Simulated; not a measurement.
**CsBe2Se4: what a guessed cell relaxes into**

Aim: relax a trial structure of CsBe2Se4 and see where it ends.

Program: an electronic-structure code. Level of theory: DFT PBE, scalar-relativistic, plane waves, PAW. These are calculated values, not measurements.

## (1) The starting structure

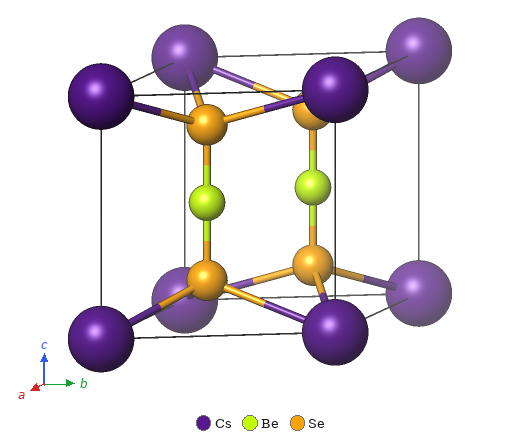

Start, viewed slightly off an axis; caesium purple, beryllium green, selenium orange. Atoms on the faces are drawn again on the opposite ones.

Structure file:

```cif
data_structure
_symmetry_space_group_name_H-M 'P 1'
_symmetry_Int_Tables_number 1
_cell_length_a 6.0894
_cell_length_b 6.0894
_cell_length_c 6.3230
_cell_angle_alpha 90.000
_cell_angle_beta 90.000
_cell_angle_gamma 120.000
_cell_volume 203.05
loop_
_atom_site_label
_atom_site_type_symbol
_atom_site_fract_x
_atom_site_fract_y
_atom_site_fract_z
_atom_site_occupancy
Cs1 Cs 0.00000 0.00000 0.00000 1
Be1 Be 0.33333 0.66667 0.50000 1
Be2 Be 0.66667 0.33333 0.50000 1
Se1 Se 0.33333 0.66667 0.17935 1
Se2 Se 0.66667 0.33333 0.17935 1
Se3 Se 0.66667 0.33333 0.82065 1
Se4 Se 0.33333 0.66667 0.82065 1
```

Recipe of the guess: random cell by space group and Wyckoff sites (P6/mmm, No. 191). Lengths come from tabulated atomic sizes and are only a guess.

## (2) A first look at the guess

File input.yaml:

```yaml
crystal:
  lattice:
    - [6.08942135, 0.0, 0.0]
    - [-3.04471067, 5.27359358, 0.0]
    - [0.0, 0.0, 6.32299449]
  atoms:
    - { symbol: Cs, position: [0.0, 0.0, 0.0] }
    - { symbol: Be, position: [0.33333333, 0.66666667, 0.5] }
    - { symbol: Be, position: [0.66666667, 0.33333333, 0.5] }
    - { symbol: Se, position: [0.33333333, 0.66666667, 0.17934915] }
    - { symbol: Se, position: [0.66666667, 0.33333333, 0.17934915] }
    - { symbol: Se, position: [0.66666667, 0.33333333, 0.82065085] }
    - { symbol: Se, position: [0.33333333, 0.66666667, 0.82065085] }
basis:
  ecutwfc: 420
kpoints:
  mp_grid: { grid: [3, 3, 4] }
hamiltonian:
  xc: pbe
scf:
  occupations: { method: gaussian, width: 0.1 }
  lower_state_search: "off"
output:
  forces: true
  stress: true
  eigenvalues: true
```

Run with:

```
$ dft run input.yaml --threads 1 --pin off --max-ram 2048MiB --backend cpu --events-out ev --progress --plain --runs-dir out
```

What it wrote, shortened:

```text
[...]
SCF converged after 6 iterations
Free energy (F): -27730.497359 eV
[...]
E sigma→0 (E₀):  -27730.485647 eV
Entropy (-TS):   -0.023424 eV (-3.346 meV/atom)
Fermi energy:    5.008065 eV
[...]
--- Forces (eV/Å), atoms counted from 1 ---
  atom   1  Cs    -0.00000000     0.00000000     0.00000000
  atom   2  Be    -0.00000000    -0.00000000     0.00000000
  atom   3  Be     0.00000000     0.00000000     0.00000000
  atom   4  Se     0.00000000    -0.00000000     3.24933522
  atom   5  Se    -0.00000000     0.00000000     3.24933522
  atom   6  Se    -0.00000000     0.00000000    -3.24933522
  atom   7  Se     0.00000000    -0.00000000    -3.24933522
[...]
--- Stress (GPa, compression-positive) ---
        1.675177      -0.000000       0.000000
       -0.000000       1.675177       0.000000
        0.000000       0.000000      19.355200
  P = ⅓ Tr σ = 7.5685 GPa (75.685 kbar)
--- Band table (eV; the first three rows and the last of 9) ---
[...]
```

Run time: 6.3 s. Hardware: 1 thread of Arm Neoverse V1, shared host; peak memory 0.45 GiB.

The probe gives pressure 7.6 GPa, largest force 3.25 eV/Å, gap on this mesh none (metal). A guess like this is first relaxed loosely on the coarse mesh.

(Continued in part 2 of 3.)
